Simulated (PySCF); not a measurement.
# C3H10Sn: NMR shieldings, spin-spin couplings

Aim: compute the NMR shieldings, spin-spin couplings of C3H10Sn (`[H][Sn]([H])([H])[CH](C)C`).

Computed with PySCF 2.14.0 and routines of our own; the level stands in each step. Atoms count from 0.

## 1. The starting structure

14 atoms, charge 0, multiplicity 1; geometry from: GFN2-xTB.

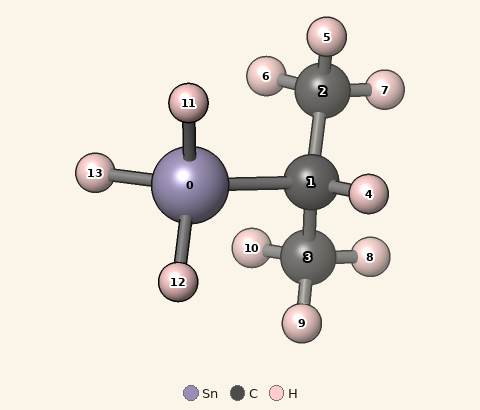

The starting geometry (tin purple, carbon dark grey, hydrogen pink); sticks join atoms by distance alone.

## 2. NMR shieldings: PBE0/pcJ-1 Sn:dyall-v2z, non-relativistic

The job: settings as JSON, then the geometry in Å.

```
{"job": {"kind": "hnmr", "xc": "PBE0", "basis": {"default": "pcJ-1", "Sn": "dyall-v2z"}, "rel": "nr"}, "charge": 0, "multiplicity": 1}
Sn     0.188890     0.365710    -1.813900
C      0.177250     0.327930     0.378960
C      0.965240    -0.855850     0.906000
C     -1.244030     0.320040     0.909530
H      0.667170     1.248110     0.704810
H      1.993460    -0.838390     0.550530
H      0.510650    -1.794660     0.597390
H      0.982810    -0.831850     1.995220
H     -1.230480     0.350390     1.998520
H     -1.805370     1.181430     0.553730
H     -1.767980    -0.583030     0.604560
H      1.727010     0.351660    -2.462380
H     -0.569810     1.709540    -2.450720
H     -0.594800    -0.951010    -2.472250
```

Method: PBE0/pcJ-1 Sn:dyall-v2z GIAO NMR shielding, non-relativistic, Gaussian nuclei, gas phase.

Command:

```bash
> OMP_NUM_THREADS=1 python heavy_run.py task.json out
```

The driver reads the jobs from task.json and runs them one after another.

What it wrote:

```text
non-relativistic SCF
coarse grid: 48288 points
cycle   1  E = -6144.9639341711  dE = -1.723e+02  |g| = 7.049e+00  |ddm| = 3.290e+00
cycle   2  E = -6144.9958069649  dE = -3.187e-02  |g| = 2.235e+00  |ddm| = 1.104e+00
cycle   3  E = -6145.0720987578  dE = -7.629e-02  |g| = 1.116e+00  |ddm| = 1.198e+00
cycle   4  E = -6145.1706708278  dE = -9.857e-02  |g| = 2.044e-01  |ddm| = 7.000e-01
cycle   5  E = -6145.1788953942  dE = -8.225e-03  |g| = 5.593e-02  |ddm| = 2.067e-01
cycle   6  E = -6145.1795747719  dE = -6.794e-04  |g| = 5.451e-03  |ddm| = 4.711e-02
cycle   7  E = -6145.1795795895  dE = -4.818e-06  |g| = 1.140e-03  |ddm| = 6.532e-03
final grid: 101392 points
cycle   8  E = -6145.1797284013  dE = -9.996e-08  |g| = 1.224e-03  |ddm| = 2.983e-03
cycle   9  E = -6145.1797283831  dE =  1.820e-08  |g| = 1.384e-03  |ddm| = 2.390e-03
cycle  10  E = -6145.1797287147  dE = -3.316e-07  |g| = 1.128e-04  |ddm| = 1.073e-03
cycle  11  E = -6145.1797287164  dE = -1.697e-09  |g| = 2.287e-05  |ddm| = 1.296e-04
converged SCF energy = -6145.1797287164
check of the scalar solution
cycle   1  E = -6145.1797287164  dE = -6.145e+03  |FDS-SDF| = 2.287e-05
cycle   2  E = -6145.1797287164  dE =  7.276e-12  |FDS-SDF| = 2.169e-05
converged, E = -6145.1797287164

Field gradients (au) and densities at the nuclei (bohr^-3)
atom        Vxx        Vyy        Vzz        centre      nuclear mean
  0 Sn    -0.0278    -0.0346     0.0624      87231.396      86941.410
  1 C      0.0077     0.0409    -0.0486        125.133        125.131
  2 C     -0.0254    -0.0285     0.0540        125.158        125.155
  3 C     -0.0264    -0.0278     0.0542        125.158        125.156
  4 H     -0.1448    -0.1541     0.2989          0.483          0.483
  5 H     -0.1489    -0.1571     0.3059          0.483          0.483
  6 H     -0.1487    -0.1572     0.3059          0.483          0.483
  7 H     -0.1476    -0.1561     0.3037          0.482          0.482
  8 H     -0.1477    -0.1562     0.3040          0.482          0.482
  9 H     -0.1489    -0.1573     0.3062          0.483          0.483
 10 H     -0.1488    -0.1572     0.3060          0.483          0.483
 11 H     -0.0712    -0.0720     0.1432          0.411          0.411
 12 H     -0.0711    -0.0720     0.1431          0.411          0.411
 13 H     -0.0718    -0.0724     0.1442          0.411          0.411

Core orbital energies (eV)
atom   shell        mean    spread
  0 Sn 1s       -28059.686   0.000
  0 Sn 2s        -4162.194   0.000
  0 Sn 3s         -809.641   0.000
  0 Sn 4s         -130.108   0.000
  0 Sn 5s          -15.017   0.000
  0 Sn 2p        -3891.131   0.004
  0 Sn 3p         -697.438   0.013
  0 Sn 4p          -92.253   0.037
  0 Sn 3d         -489.976   0.010
  0 Sn 4d          -29.456   0.160

Shielding tensors (ppm)
atom      isotropic    diamagn.    paramagn.     s11        s22        s33       span
  0 Sn     2956.87     5091.46    -2134.58    2839.08    2852.43    3179.12     340.04
  1 C       169.72      243.86      -74.13     162.10     173.44     173.63      11.53
  2 C       162.71      247.21      -84.50     146.09     155.10     186.92      40.83
  3 C       162.74      247.25      -84.51     146.60     154.71     186.91      40.31
  4 H        30.35       31.09       -0.74      26.43      27.82      36.80      10.37
  5 H        30.20       30.06        0.14      24.39      28.95      37.24      12.85
  6 H        30.64       30.16        0.48      26.05      29.47      36.41      10.35
  7 H        30.42       29.92        0.50      25.70      27.28      38.29      12.58
  8 H        30.42       29.93        0.49      25.69      27.28      38.29      12.60
  9 H        30.20       30.07        0.13      24.40      28.97      37.25      12.85
 10 H        30.65       30.17        0.47      26.06      29.48      36.40      10.34
 11 H        28.18       29.25       -1.07      19.53      20.73      44.27      24.74
 12 H        28.17       29.25       -1.08      19.54      20.68      44.28      24.73
 13 H        28.37       29.27       -0.90      20.04      21.24      43.84      23.80
```

It took 2.3 min on 1 thread of Intel Xeon at 2.70GHz, shared host; peak memory 1.3 GiB.

Orbitals, density, ELF and potential are computed afterwards from the orbital file.

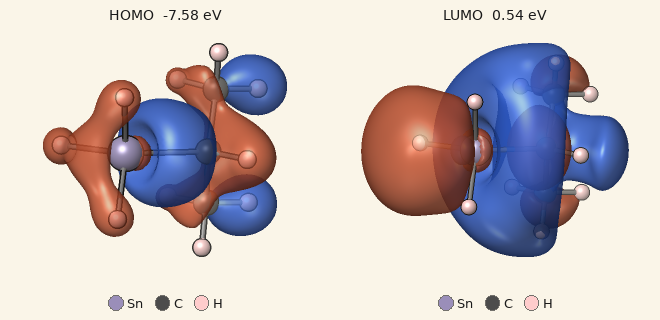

PBE0/dyall-v2z+pcJ-1 orbitals near the gap, drawn at the value that encloses 70 % of each; the two colours are the two signs.

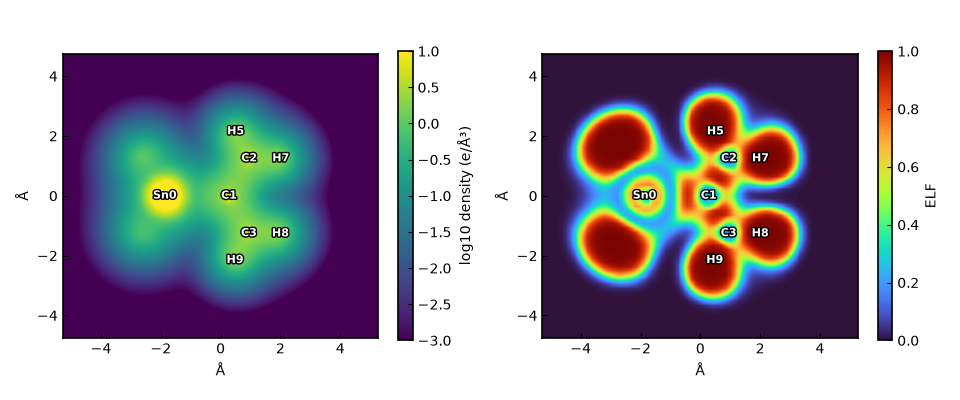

Density (left) and ELF (right) in a plane through or near 8 of the atoms.

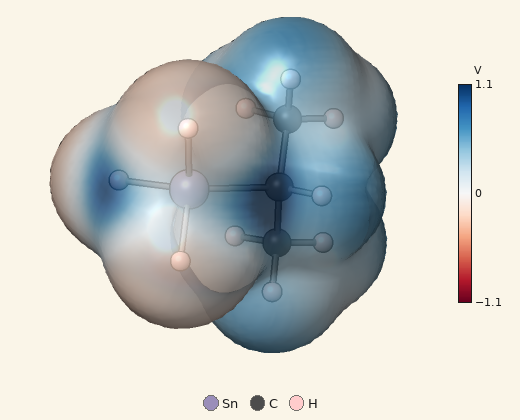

The potential that a unit positive charge feels on the 0.002 e/bohr³ surface, from -0.23 to 1.10 V.

## 3. Spin-spin couplings: PBE0/pcJ-1 Sn:dyall-v2z, non-relativistic

The job, as its differences from that of step 2:

```diff
@@ -1,2 +1,2 @@
-{"job": {"kind": "hnmr", "xc": "PBE0", "basis": {"default": "pcJ-1", "Sn": "dyall-v2z"}, "rel": "nr"}, "charge": 0, "multiplicity": 1}
+{"job": {"kind": "hj", "xc": "PBE0", "basis": {"default": "pcJ-1", "Sn": "dyall-v2z"}, "rel": "nr", "atoms": [0]}, "charge": 0, "multiplicity": 1}
 Sn     0.188890     0.365710    -1.813900
```

Method: PBE0/pcJ-1 Sn:dyall-v2z indirect spin-spin coupling, non-relativistic, Gaussian nuclei, gas phase.

What it wrote:

```text
non-relativistic SCF
coarse grid: 48288 points
cycle   1  E = -6144.9639341711  dE = -1.723e+02  |g| = 7.049e+00  |ddm| = 3.290e+00
cycle   2  E = -6144.9958069649  dE = -3.187e-02  |g| = 2.235e+00  |ddm| = 1.104e+00
cycle   3  E = -6145.0720987578  dE = -7.629e-02  |g| = 1.116e+00  |ddm| = 1.198e+00
cycle   4  E = -6145.1706708278  dE = -9.857e-02  |g| = 2.044e-01  |ddm| = 7.000e-01
cycle   5  E = -6145.1788953942  dE = -8.225e-03  |g| = 5.593e-02  |ddm| = 2.067e-01
cycle   6  E = -6145.1795747719  dE = -6.794e-04  |g| = 5.451e-03  |ddm| = 4.711e-02
cycle   7  E = -6145.1795795895  dE = -4.818e-06  |g| = 1.140e-03  |ddm| = 6.532e-03
final grid: 101392 points
cycle   8  E = -6145.1797284013  dE = -9.996e-08  |g| = 1.224e-03  |ddm| = 2.983e-03
cycle   9  E = -6145.1797283831  dE =  1.820e-08  |g| = 1.384e-03  |ddm| = 2.390e-03
cycle  10  E = -6145.1797287147  dE = -3.316e-07  |g| = 1.128e-04  |ddm| = 1.073e-03
cycle  11  E = -6145.1797287164  dE = -1.697e-09  |g| = 2.287e-05  |ddm| = 1.296e-04
converged SCF energy = -6145.1797287164
two-component SCF
cycle   1  E = -6145.1797287164  dE = -6.145e+03  |FDS-SDF| = 2.287e-05
cycle   2  E = -6145.1797287164  dE = -2.274e-11  |FDS-SDF| = 2.169e-05
converged, E = -6145.1797287164

Indirect spin-spin couplings
  i        j     bonds      J/Hz   K/1e19 T2/J   anisotropy/Hz
  0 119Sn   1  13C    1     -367.09      324.04      -522.8
  0 119Sn   2  13C    2       13.76      -12.14         5.1
  0 119Sn   3  13C    2       13.78      -12.17         5.3
  0 119Sn   4   1H    2       39.59       -8.79       -69.7
  0 119Sn   5   1H    3      -21.78        4.83        -9.1
  0 119Sn   6   1H    3      -30.17        6.70        -9.0
  0 119Sn   7   1H    3     -150.67       33.45       -27.6
  0 119Sn   8   1H    3     -149.94       33.29       -27.3
  0 119Sn   9   1H    3      -21.64        4.80        -9.0
  0 119Sn  10   1H    3      -30.08        6.68        -9.1
  0 119Sn  11   1H    1    -1262.11      280.20      -300.2
  0 119Sn  12   1H    1    -1260.57      279.86      -300.6
  0 119Sn  13   1H    1    -1266.98      281.28      -296.6
```

It took 4.2 min on 1 thread of Intel Xeon at 2.70GHz, shared host; peak memory 1.2 GiB.

## 4. NMR shieldings: PBE0/pcJ-1 Sn:dyall-v2z, spin-free

The job, as its differences from that of step 3:

```diff
@@ -1,2 +1,2 @@
-{"job": {"kind": "hj", "xc": "PBE0", "basis": {"default": "pcJ-1", "Sn": "dyall-v2z"}, "rel": "nr", "atoms": [0]}, "charge": 0, "multiplicity": 1}
+{"job": {"kind": "hnmr", "xc": "PBE0", "basis": {"default": "pcJ-1", "Sn": "dyall-v2z"}, "rel": "sf"}, "charge": 0, "multiplicity": 1}
 Sn     0.188890     0.365710    -1.813900
```

With the program's defaults for keys left out, this is: PBE0/pcJ-1 Sn:dyall-v2z GIAO NMR shielding, spin-free X2C, Gaussian nuclei, gas phase.

What it wrote:

```text
spin-free SCF
coarse grid: 48288 points
cycle   1  E = -6296.4176671967  dE = -1.525e-01  |g| = 3.974e-01  |ddm| = 2.842e+00
cycle   2  E = -6296.3990243135  dE =  1.864e-02  |g| = 4.490e-01  |ddm| = 6.959e-01
cycle   3  E = -6296.4511926039  dE = -5.217e-02  |g| = 6.822e-02  |ddm| = 4.428e-01
cycle   4  E = -6296.4521000841  dE = -9.075e-04  |g| = 3.566e-02  |ddm| = 8.386e-02
cycle   5  E = -6296.4523859204  dE = -2.858e-04  |g| = 3.010e-03  |ddm| = 2.561e-02
cycle   6  E = -6296.4523881193  dE = -2.199e-06  |g| = 5.129e-04  |ddm| = 3.677e-03
final grid: 101392 points
cycle   7  E = -6296.4530151857  dE = -2.841e-06  |g| = 2.998e-03  |ddm| = 1.611e-03
cycle   8  E = -6296.4530151826  dE =  3.080e-09  |g| = 5.188e-04  |ddm| = 9.697e-04
cycle   9  E = -6296.4530151718  dE =  1.075e-08  |g| = 5.980e-04  |ddm| = 9.362e-04
cycle  10  E = -6296.4530152352  dE = -6.339e-08  |g| = 5.585e-05  |ddm| = 4.697e-04
cycle  11  E = -6296.4530152360  dE = -8.313e-10  |g| = 1.234e-05  |ddm| = 6.426e-05
converged SCF energy = -6296.4530152360
check of the scalar solution
cycle   1  E = -6296.4530152360  dE = -6.296e+03  |FDS-SDF| = 1.234e-05
cycle   2  E = -6296.4530152360  dE =  3.638e-12  |FDS-SDF| = 1.404e-05
converged, E = -6296.4530152360

Field gradients (au) and densities at the nuclei (bohr^-3)
atom        Vxx        Vyy        Vzz        centre      nuclear mean
  0 Sn    -0.0413    -0.0458     0.0870     188374.989     183294.824
  1 C     -0.0081    -0.0583     0.0665        125.715        125.713
  2 C     -0.0259    -0.0297     0.0557        125.730        125.728
  3 C     -0.0269    -0.0291     0.0559        125.730        125.728
  4 H     -0.1449    -0.1533     0.2982          0.483          0.483
  5 H     -0.1488    -0.1569     0.3057          0.483          0.483
  6 H     -0.1487    -0.1570     0.3057          0.483          0.483
  7 H     -0.1474    -0.1562     0.3036          0.482          0.482
  8 H     -0.1475    -0.1562     0.3038          0.482          0.482
  9 H     -0.1489    -0.1570     0.3059          0.483          0.483
 10 H     -0.1487    -0.1571     0.3058          0.483          0.483
 11 H     -0.0676    -0.0685     0.1362          0.404          0.404
 12 H     -0.0676    -0.0685     0.1361          0.404          0.404
 13 H     -0.0682    -0.0690     0.1372          0.404          0.404
without picture change
  0 Sn                           0.0932                    399756.179

Core orbital energies (eV)
atom   shell        mean    spread
  0 Sn 1s       -29055.257   0.000
  0 Sn 2s        -4409.370   0.000
  0 Sn 3s         -860.704   0.000
  0 Sn 4s         -139.991   0.000
  0 Sn 5s          -15.307   0.000
  0 Sn 2p        -3958.911   0.004
  0 Sn 3p         -712.229   0.012
  0 Sn 4p          -94.484   0.033
  0 Sn 3d         -482.664   0.010
  0 Sn 4d          -28.046   0.177

Shielding tensors (ppm)
atom      isotropic    diamagn.    paramagn.     s11        s22        s33       span
  0 Sn     2953.63     5136.91    -2183.28    2826.38    2838.87    3195.64     369.26
  1 C       164.20      243.79      -79.58     154.38     166.01     172.21      17.84
  2 C       162.56      247.38      -84.83     145.73     155.03     186.91      41.18
  3 C       162.59      247.42      -84.83     146.19     154.67     186.90      40.71
  4 H        30.12       31.04       -0.91      26.27      27.71      36.40      10.13
  5 H        30.17       30.07        0.10      24.40      28.94      37.17      12.76
  6 H        30.61       30.20        0.41      26.08      29.44      36.31      10.22
  7 H        30.42       29.94        0.48      25.73      27.28      38.25      12.52
  8 H        30.42       29.95        0.47      25.72      27.28      38.26      12.54
  9 H        30.18       30.08        0.09      24.41      28.95      37.17      12.76
 10 H        30.61       30.21        0.40      26.09      29.45      36.30      10.21
 11 H        27.78       28.74       -0.96      19.07      20.27      43.99      24.92
 12 H        27.76       28.73       -0.97      19.08      20.22      43.99      24.91
 13 H        27.99       28.81       -0.82      19.61      20.79      43.56      23.95
```

It took 2.7 min on 1 thread of Intel Xeon at 2.70GHz, shared host; peak memory 1.3 GiB.

## 5. Shieldings side by side

```tsv
run	C1	Sn0	H12	H11	H13	H4	C3	time
step 2, PBE0/pcJ-1 Sn:dyall-v2z, non-relativistic	169.7	2956.9	28.2	28.2	28.4	30.4	162.7	2.3 min
step 4, PBE0/pcJ-1 Sn:dyall-v2z, spin-free	164.2	2953.6	27.8	27.8	28.0	30.1	162.6	2.7 min
```

## 6. Results

| quantity | value |
| --- | --- |
| shieldings (step 2, PBE0/pcJ-1 Sn:dyall-v2z, non-relativistic) | Sn0 2956.9, C1 169.7, C2 162.7, C3 162.7 ppm |
| surface potential, least and greatest | -0.23 V and 1.10 V |
| largest reduced coupling (step 3, PBE0/pcJ-1 Sn:dyall-v2z, non-relativistic) | Sn0–C1: J = -367.1 Hz, K = 324·10¹⁹ T²/J |
| shieldings (step 4, PBE0/pcJ-1 Sn:dyall-v2z, spin-free) | Sn0 2953.6, C1 164.2, C2 162.6, C3 162.6 ppm |

In words: In step 2, Sn0 has the widest tensor, 340 ppm. Couplings to heavy atoms from non-relativistic runs lack large relativistic terms. C1 moves most between the runs, by 6 ppm; the labels say what changes from run to run. No run holds spin-orbit coupling, which is large for shieldings at and beside heavy atoms. The geometry comes from tight binding, which is rough for metal atoms, and these values hang on it.
